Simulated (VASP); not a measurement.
# Ba: surface energy and work function by face, part 4 of 6

How do surface energy, work function and relaxation of Ba depend on the face?

VASP 6.6.1; PBE; plane waves and PAW (Ba_sv).

So far. Step 4 (Surface relaxation, 7 atoms, face Ba(110)): The run ended after 4 ionic steps, 0.004 eV below its first step, once the forces on the free atoms met EDIFFG = -0.03. Step 5 (Vacuum level and density of states, 7 atoms, face …): The vacuum level lies 2.37 eV above the Fermi level at the upper face; both faces agree, as the slab has next to no dipole.

### Step 6. Relaxing the slab, 9 atoms, face Ba(100)

System of this step: Ba(100). The cell holds 9 atoms: 9 Ba. Cell: a = 5.023 Å, b = 5.023 Å, c = 35.092 Å, α = 90.0°, β = 90.0°, γ = 90.0°. It derives from Ba. 9 layers of bcc Ba, cut at this functional's lattice. Vacuum lies along c.

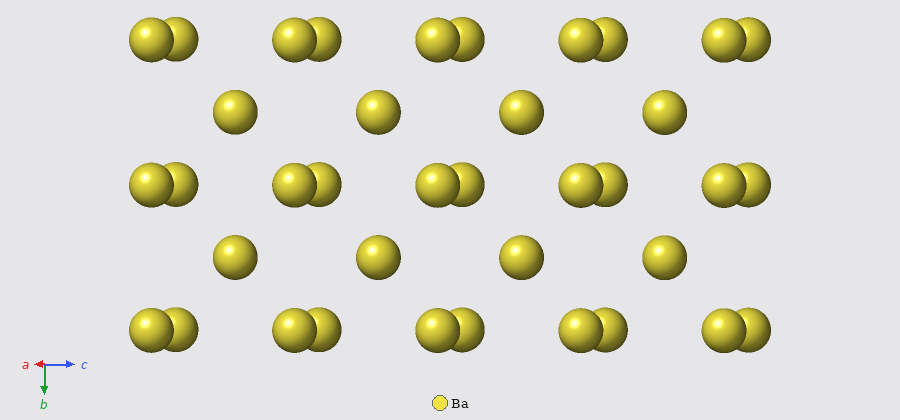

The cell of this step (barium yellow). 1×2×1 cells are drawn. Some periodic images of atoms are drawn too.

Contents of INCAR:

```
SYSTEM = Ba
PREC = Normal
ENCUT = 320
EDIFF = 1E-05
NELM = 120
ISMEAR = 1
SIGMA = 0.15
LREAL = .FALSE.
ALGO = Fast
GGA = PE
NBANDS = 55
LORBIT = 11
LWAVE = .FALSE.
LCHARG = .FALSE.
KPAR = 4
LASPH = .TRUE.
IBRION = 2
NSW = 40
ISIF = 2
EDIFFG = -0.03
POTIM = 0.4
MAXMIX = 40
```

Contents of POSCAR:

```
Ba
1.0
    5.0230657666      0.0000000000      0.0000000000
    0.0000000000      5.0230657666      0.0000000000
    0.0000000000      0.0000000000     35.0922630664
Ba
9
Direct
    0.0000000000      0.0000000000      0.2137223200
    0.5000000000      0.5000000000      0.2852917400
    0.0000000000      0.0000000000      0.3568611600
    0.5000000000      0.5000000000      0.4284305800
    0.0000000000      0.0000000000      0.5000000000
    0.5000000000      0.5000000000      0.5715694200
    0.0000000000      0.0000000000      0.6431388400
    0.5000000000      0.5000000000      0.7147082600
    0.0000000000      0.0000000000      0.7862776800
```

Contents of KPOINTS:

```
Automatic mesh
0
Gamma
6 6 1
0 0 0
```

Potentials, in the order of the species: Ba_sv (PBE family, release 64).

Command:

```bash
$ mpirun -np 4 vasp_std
```

The program printed:

```text
[banner, memory and clock lines left out]
running    4 mpi-ranks, on    1 nodes
 distrk:  each k-point on    1 cores,    4 groups
 distr:  one band on    1 cores,    1 groups

 POSCAR found type information on POSCAR Ba
 POSCAR found :  1 types and       9 ions
 LDA part: xc-table for (Slater+PW92), standard interpolation
 POSCAR, INCAR and KPOINTS ok, starting setup
 FFT: planning ... GRIDC
 FFT: planning ... GRID_SOFT
 FFT: planning ... GRID
 WAVECAR not read
 entering main loop
       N       E                     dE             d eps       ncg     rms          rms(c)
DAV:   1     0.743606386677E+03    0.74361E+03   -0.27516E+04  1244   0.868E+02
DAV:   2     0.715502941323E+02   -0.67206E+03   -0.66475E+03  1478   0.241E+02
DAV:   3    -0.125782662507E+02   -0.84129E+02   -0.82957E+02  1657   0.842E+01
DAV:   4    -0.174232236620E+02   -0.48450E+01   -0.48127E+01  1632   0.187E+01
DAV:   5    -0.176369456734E+02   -0.21372E+00   -0.21153E+00  1736   0.355E+00    0.535E+00
RMM:   6    -0.209859947948E+02   -0.33490E+01   -0.19969E+01  1324   0.438E+00    0.588E+00
RMM:   7    -0.162283896380E+02    0.47576E+01   -0.23374E+00  1321   0.273E+00    0.274E+00
RMM:   8    -0.160736413285E+02    0.15475E+00   -0.14135E+00  1325   0.186E+00    0.135E+00
RMM:   9    -0.160941010501E+02   -0.20460E-01   -0.11657E+00  1396   0.119E+00    0.435E-01
RMM:  10    -0.161012839314E+02   -0.71829E-02   -0.26697E-01  1394   0.651E-01    0.238E-01
RMM:  11    -0.161120178921E+02   -0.10734E-01   -0.13506E-01  1403   0.394E-01    0.185E-01
RMM:  12    -0.161207122787E+02   -0.86944E-02   -0.74549E-02  1369   0.226E-01    0.961E-02
RMM:  13    -0.161247333160E+02   -0.40210E-02   -0.41749E-02  1312   0.175E-01    0.669E-02
RMM:  14    -0.161277283931E+02   -0.29951E-02   -0.28932E-02  1325   0.113E-01    0.386E-02
RMM:  15    -0.161295401580E+02   -0.18118E-02   -0.17942E-02  1272   0.830E-02    0.197E-02
RMM:  16    -0.161306656456E+02   -0.11255E-02   -0.13625E-02  1045   0.600E-02    0.116E-02
RMM:  17    -0.161316127018E+02   -0.94706E-03   -0.90006E-03  1004   0.434E-02    0.106E-02
RMM:  18    -0.161323755709E+02   -0.76287E-03   -0.66033E-03   994   0.349E-02    0.707E-03
RMM:  19    -0.161330565105E+02   -0.68094E-03   -0.49516E-03   819   0.269E-02    0.698E-03
RMM:  20    -0.161334764790E+02   -0.41997E-03   -0.35514E-03   928   0.248E-02    0.362E-03
RMM:  21    -0.161337868604E+02   -0.31038E-03   -0.28813E-03   686   0.181E-02    0.382E-03
RMM:  22    -0.161339996796E+02   -0.21282E-03   -0.21063E-03   618   0.148E-02    0.475E-03
RMM:  23    -0.161341668109E+02   -0.16713E-03   -0.16918E-03   490   0.118E-02    0.790E-03
RMM:  24    -0.161343080532E+02   -0.14124E-03   -0.14346E-03   607   0.110E-02    0.715E-03
RMM:  25    -0.161344162636E+02   -0.10821E-03   -0.11292E-03   646   0.978E-03    0.725E-03
RMM:  26    -0.161344995380E+02   -0.83274E-04   -0.86024E-04   474   0.814E-03    0.792E-03
RMM:  27    -0.161345707910E+02   -0.71253E-04   -0.70549E-04   381   0.683E-03    0.966E-03
RMM:  28    -0.161346248544E+02   -0.54063E-04   -0.57688E-04   455   0.664E-03    0.976E-03
RMM:  29    -0.161346669092E+02   -0.42055E-04   -0.47321E-04   488   0.671E-03    0.929E-03
RMM:  30    -0.161346986401E+02   -0.31731E-04   -0.39307E-04   662   0.746E-03    0.750E-03
RMM:  31    -0.161347295793E+02   -0.30939E-04   -0.31323E-04   379   0.553E-03    0.816E-03
RMM:  32    -0.161347553392E+02   -0.25760E-04   -0.26630E-04   371   0.512E-03    0.862E-03
RMM:  33    -0.161347774045E+02   -0.22065E-04   -0.22160E-04   333   0.469E-03    0.928E-03
RMM:  34    -0.161347965573E+02   -0.19153E-04   -0.19332E-04   322   0.438E-03    0.983E-03
RMM:  35    -0.161348126617E+02   -0.16104E-04   -0.15724E-04   308   0.408E-03    0.104E-02
RMM:  36    -0.161348263967E+02   -0.13735E-04   -0.14159E-04   304   0.393E-03    0.109E-02
RMM:  37    -0.161348366032E+02   -0.10207E-04   -0.11410E-04   370   0.405E-03    0.113E-02
RMM:  38    -0.161348461634E+02   -0.95602E-05   -0.10298E-04   329   0.384E-03    0.117E-02
RMM:  39    -0.161348544536E+02   -0.82901E-05   -0.82813E-05   304   0.361E-03
   1 F= -.16134854E+02 E0= -.16139407E+02  d E =-.161349E+02
 curvature:   0.00 expect dE= 0.000E+00 dE for cont linesearch  0.000E+00
 trial: gam= 0.00000 g(F)=  0.201E-02 g(S)=  0.000E+00 ort = 0.000E+00 (trialstep = 0.100E+01)
 search vector abs. value=  0.201E-02
 bond charge predicted
       N       E                     dE             d eps       ncg     rms          rms(c)
DAV:   1    -0.161356114039E+02   -0.76524E-03   -0.13462E-01  1313   0.113E+00    0.611E-02
RMM:   2    -0.161387415490E+02   -0.31301E-02   -0.11220E-02  1270   0.263E-01    0.177E-01
RMM:   3    -0.161370030614E+02    0.17385E-02   -0.11149E-02  1175   0.217E-01    0.983E-02
RMM:   4    -0.161361996761E+02    0.80339E-03   -0.12060E-03  1141   0.952E-02    0.736E-02
RMM:   5    -0.161367505192E+02   -0.55084E-03   -0.22156E-03  1390   0.577E-02    0.832E-02
RMM:   6    -0.161366570837E+02    0.93436E-04   -0.46538E-04  1074   0.305E-02    0.788E-02
RMM:   7    -0.161363966795E+02    0.26040E-03    0.28630E-05   975   0.175E-02    0.707E-02
RMM:   8    -0.161359602620E+02    0.43642E-03   -0.24689E-04  1085   0.269E-02    0.661E-02
RMM:   9    -0.161357616403E+02    0.19862E-03   -0.62999E-04  1252   0.390E-02    0.726E-02
RMM:  10    -0.161358521452E+02   -0.90505E-04   -0.56006E-04  1193   0.303E-02    0.890E-02
RMM:  11    -0.161361266512E+02   -0.27451E-03   -0.73890E-04  1160   0.295E-02    0.113E-01
RMM:  12    -0.161362770637E+02   -0.15041E-03   -0.40095E-04   946   0.183E-02    0.118E-01
RMM:  13    -0.161368616612E+02   -0.58460E-03   -0.61682E-04  1250   0.409E-02    0.148E-01
RMM:  14    -0.161375198770E+02   -0.65822E-03   -0.72689E-04  1133   0.284E-02    0.172E-01
RMM:  15    -0.161373466332E+02    0.17324E-03   -0.15853E-04   940   0.162E-02    0.161E-01
RMM:  16    -0.161366612213E+02    0.68541E-03   -0.27907E-04  1250   0.377E-02    0.118E-01
RMM:  17    -0.161363316203E+02    0.32960E-03   -0.11194E-04  1051   0.204E-02    0.956E-02
RMM:  18    -0.161361046979E+02    0.22692E-03   -0.11921E-04   966   0.160E-02    0.785E-02
RMM:  19    -0.161358264150E+02    0.27828E-03   -0.31969E-04  1085   0.247E-02    0.494E-02
RMM:  20    -0.161358294425E+02   -0.30276E-05   -0.96257E-05   807   0.999E-03
   2 F= -.16135829E+02 E0= -.16142463E+02  d E =-.974989E-03
[...]
3 F= -.16140413E+02 E0= -.16147242E+02  d E =-.555864E-02
 curvature:  -2.92 expect dE=-0.247E-02 dE for cont linesearch -0.246E-02
 ZBRENT: increasing intervall
 opt :  10.0000  next Energy=   -16.144489 (dE=-0.963E-02)
 bond charge predicted
       N       E                     dE             d eps       ncg     rms          rms(c)
DAV:   1    -0.161362221121E+02    0.42001E-02   -0.48969E+00  1114   0.681E+00    0.350E-01
RMM:   2    -0.161430212067E+02   -0.67991E-02   -0.94836E-02  1160   0.113E+00    0.751E-02
RMM:   3    -0.161443705615E+02   -0.13494E-02   -0.16093E-02  1637   0.380E-01    0.285E-02
RMM:   4    -0.161447845367E+02   -0.41398E-03   -0.51265E-03  1701   0.170E-01    0.171E-02
RMM:   5    -0.161450110733E+02   -0.22654E-03   -0.18518E-03  1676   0.989E-02    0.183E-02
RMM:   6    -0.161451002318E+02   -0.89159E-04   -0.79945E-04  1477   0.586E-02    0.181E-02
RMM:   7    -0.161451254853E+02   -0.25253E-04   -0.37260E-04  1328   0.402E-02    0.160E-02
RMM:   8    -0.161451354042E+02   -0.99189E-05   -0.18231E-04  1201   0.253E-02    0.130E-02
RMM:   9    -0.161451533560E+02   -0.17952E-04   -0.11341E-04  1051   0.183E-02    0.970E-03
RMM:  10    -0.161451603891E+02   -0.70331E-05   -0.41473E-05   749   0.108E-02
   4 F= -.16145160E+02 E0= -.16152017E+02  d E =-.103059E-01
 curvature:  -4.84 expect dE=-0.328E-03 dE for cont linesearch -0.217E-03
 trial: gam=-0.11582 g(F)=  0.677E-04 g(S)=  0.000E+00 ort = 0.300E-03 (trialstep = 0.280E+01)
 search vector abs. value=  0.251E-04
 reached required accuracy - stopping structural energy minimisation
```

Run time: 3.1 min. Hardware: 4 MPI ranks of AMD EPYC 9R45, shared host; peak memory 1.6 GiB.

Parts of OUTCAR (step 6):

```text
   k-points           NKPTS =     10   k-points in BZ     NKDIM =     10   number of bands    NBANDS=     55

   ENCUT  =  320.0 eV  23.52 Ry    4.85 a.u.   7.33  7.33 51.19*2*pi/ulx,y,z

   NELECT =      90.0000    total number of electrons

 E-fermi :   0.3016

 k-point     1 :       0.0000    0.0000    0.0000
  band No.  band energies     occupation
    ...
     44      -0.1853      2.00004
     45      -0.0612      2.00330
     46      -0.0543      2.00401
     47      -0.0534      2.00412
     48       0.1792      1.98818
     49       0.5335     -0.05117
     50       0.9375     -0.00000
     51       0.9600     -0.00000
     52       0.9870     -0.00000
     53       1.4656     -0.00000
    ...

  Total       -1.0369075     -1.0369075      0.0581653      0.0000000      0.0000000      0.0000000
  in kB       -1.8762966     -1.8762966      0.1052507      0.0000000      0.0000000      0.0000000
  external PRESSURE =      -1.2157808 kB  Pullay stress =       0.0000000 kB

 POSITION                                       TOTAL-FORCE (eV/Angst)
 -----------------------------------------------------------------------------------
      5.02307      5.02307      7.47703        -0.000000      0.000000     -0.009775
      2.51153      2.51153     10.05564        -0.000000     -0.000000      0.020885
      5.02307      5.02307     12.48662        -0.000000      0.000000     -0.012833
      2.51153      2.51153     15.04300         0.000000     -0.000000     -0.013450
      5.02307      0.00000     17.54613        -0.000000      0.000000      0.000000
      2.51153      2.51153     20.04927         0.000000      0.000000      0.013450
      5.02307      5.02307     22.60564         0.000000     -0.000000      0.012833
      2.51153      2.51153     25.03662        -0.000000     -0.000000     -0.020885
      5.02307      0.00000     27.61523        -0.000000     -0.000000      0.009775
 -----------------------------------------------------------------------------------
    total drift:                               -0.000000     -0.000000      0.000000

  FREE ENERGIE OF THE ION-ELECTRON SYSTEM (eV)
  ---------------------------------------------------
  free  energy   TOTEN  =       -16.1451603891 eV

  energy  without entropy=      -16.1657305354  energy(sigma->0) =      -16.15201710

[... 1 part as in an earlier step ...]

[... 15 further parts left out ...]
```

CONTCAR:

```
Ba
   1.00000000000000
     5.0230657666000003    0.0000000000000000    0.0000000000000000
     0.0000000000000000    5.0230657666000003    0.0000000000000000
     0.0000000000000000    0.0000000000000000   35.0922630664000010
  Ba
     9
Direct
     1.0000000000000000    1.0000000000000000    0.2130678528023268
     0.5000000000000000    0.5000000000000000    0.2865486106640159
     1.0000000000000000    1.0000000000000000    0.3558226086798036
     0.5000000000000000    0.5000000000000000    0.4286698805422568
     1.0000000000000000    0.0000000000000000    0.5000000000000000
     0.5000000000000000    0.5000000000000000    0.5713301194577433
     1.0000000000000000    1.0000000000000000    0.6441773913201964
     0.5000000000000000    0.5000000000000000    0.7134513893359841
     1.0000000000000000    0.0000000000000000    0.7869321471976733
```

The run keeps the 16 symmetry operations of its start, so it cannot find a distortion of lower symmetry.

The steps of the relaxation:

| step | energy less that of the first step (eV) | largest force (eV/Å) |
| --- | --- | --- |
| 1 | 0.0000 | 0.1143 |
| 2 | -0.0010 | 0.1191 |
| 3 | -0.0056 | 0.0774 |
| 4 | -0.0103 | 0.0209 |

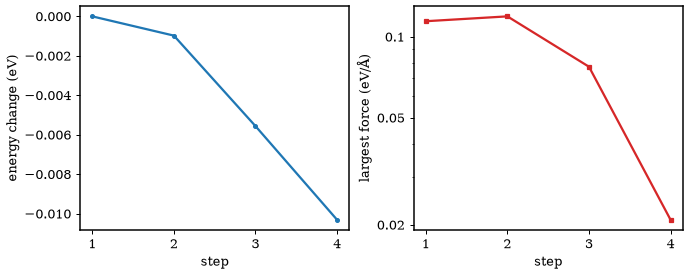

Energy and largest force along the relaxation.

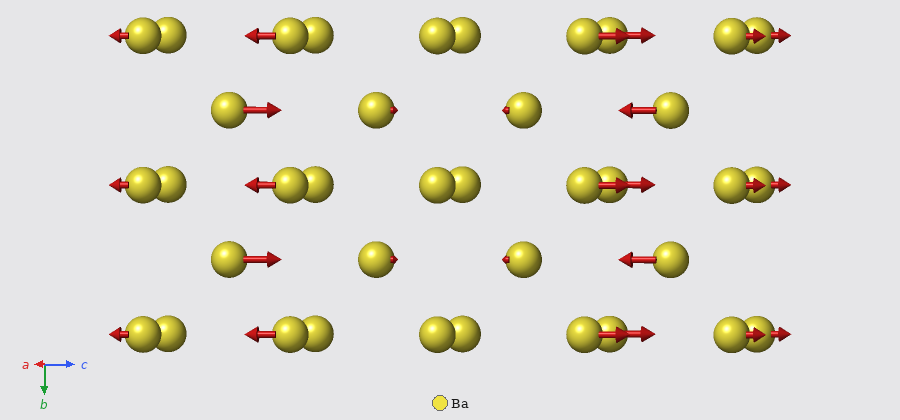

Displacements in the relaxation, exaggerated; the longest in the cell stands for 0.04 Å. 1×2×1 cells are drawn. Some periodic images of atoms are drawn too.

The atoms that moved most (Å):

| atom | dx | dy | dz | length |
| --- | --- | --- | --- | --- |
| Ba2 | 0.000 | 0.000 | 0.044 | 0.044 |
| Ba8 | 0.000 | 0.000 | -0.044 | 0.044 |
| Ba3 | 0.000 | 0.000 | -0.036 | 0.036 |
| Ba7 | 0.000 | 0.000 | 0.036 | 0.036 |
| Ba9 | 0.000 | 0.000 | 0.023 | 0.023 |
| Ba1 | 0.000 | 0.000 | -0.023 | 0.023 |
| Ba4 | 0.000 | 0.000 | 0.008 | 0.008 |
| Ba6 | 0.000 | 0.000 | -0.008 | 0.008 |

Final coordinates:

```cif
data_structure
_symmetry_space_group_name_H-M 'P 1'
_symmetry_Int_Tables_number 1
_cell_length_a 5.0231
_cell_length_b 5.0231
_cell_length_c 35.0923
_cell_angle_alpha 90.000
_cell_angle_beta 90.000
_cell_angle_gamma 90.000
_cell_volume 885.42
loop_
_atom_site_label
_atom_site_type_symbol
_atom_site_fract_x
_atom_site_fract_y
_atom_site_fract_z
_atom_site_occupancy
Ba1 Ba 0.00000 0.00000 0.21307 1
Ba2 Ba 0.50000 0.50000 0.28655 1
Ba3 Ba 0.00000 0.00000 0.35582 1
Ba4 Ba 0.50000 0.50000 0.42867 1
Ba5 Ba 0.00000 0.00000 0.50000 1
Ba6 Ba 0.50000 0.50000 0.57133 1
Ba7 Ba 0.00000 0.00000 0.64418 1
Ba8 Ba 0.50000 0.50000 0.71345 1
Ba9 Ba 0.00000 0.00000 0.78693 1
```

Numbers from this step:

```
electronic cycles       : 90
electrons               : 90
free energy (TOTEN)     : -16.15 eV
energy at zero smearing : -16.15 eV
Fermi energy            : 0.3016 eV
```

The run ended after 4 ionic steps, 0.010 eV below its first step, once the forces on the free atoms met EDIFFG = -0.03.

(Continued in part 5 of 6.)

[Lines on the potential files, build, host, timing and source positions are cut from VASP's logs without a mark.]

[Logs are printed without paths, hosts, clocks, repeated set-up lines and the standing remarks that a program may print on its own settings, such as how far it seeks lower states.]

[Hosts, paths, dates, database ids (printed as entryN), source tags and the programs' standing remarks are cut or masked in the printed files.]

[Runs that stopped without an error message from VASP are left out.]

[In band tables of VASP the shares of atoms and orbitals are scaled to a sum of 1 inside the atoms' spheres.]
